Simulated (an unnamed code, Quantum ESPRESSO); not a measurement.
# 2H-WSSe, 1 layer: the energy at a withheld member of a series

How the rows were computed: Quantum ESPRESSO 7.5, PBE, GBRV ultrasoft. Cell and atoms are first relaxed; each strained cell is then held and the atoms relax in it. A periodic run with 15 Å of vacuum in the starting cell and a dipole correction gives the vacuum levels, and bands follow along a path. The series steps biaxial strain. Energies count from the lowest.

| biaxial strain | energy (eV) |
| --- | --- |
| -4 % | 0.1636 |
| -3 % | 0.0909 |
| -1 % | 0.0105 |
| 0 % | 0.0000 |
| 1 % | 0.0077 |
| 2 % | 0.0324 |
| 3 % | 0.0733 |
| 4 % | 0.1293 |

**Question.** What is the energy at −2 %?

**Fit.** The rows at -3 % and -1 % give a slope of (0.0105 − (0.0909))/(−1 − (−3)) = −0.0402, so a straight line gives 0.0507 eV. A parabola through these and the row at -4 % gives 0.0399 eV.

**Check.** 0.0404 eV. The line misses by +0.0103 and the parabola by −0.0005 eV. The parabola does better.

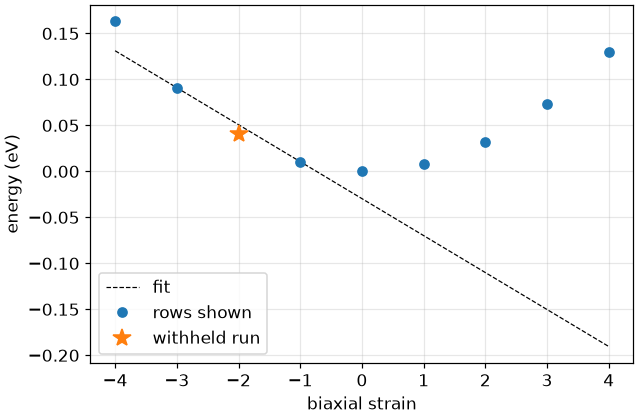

The rows shown, the fit and the withheld run.

**Limits.** Semilocal gaps are too small; the 1×1 cell can't ripple over many cells under compression as a free sheet would. No spin-orbit coupling.

Wall times in the study that this comes from, which may hold more runs than are used here (PBE, WSeS, 3 atoms), all on 4 MPI ranks of Arm Neoverse V1, shared host:

| program | run | k-mesh | cutoff | runs | wall time |
| --- | --- | --- | --- | --- | --- |
| Quantum ESPRESSO's pw.x | relaxation of atoms | 12×12×1 | 50 Ry | 9 | 26 s to 1.8 min each |
| Quantum ESPRESSO's pw.x | SCF | 12×12×1 | 40 Ry | 9 | 36 to 44 s each |
| Quantum ESPRESSO's pp.x | post-processing | – | – | 9 | 1.2 s each |
| Quantum ESPRESSO's pw.x | bands at fixed density | – | 40 Ry | 9 | 19 to 22 s each |

Each time is that of one step. Some steps read the files of earlier runs, which need not all be listed here.
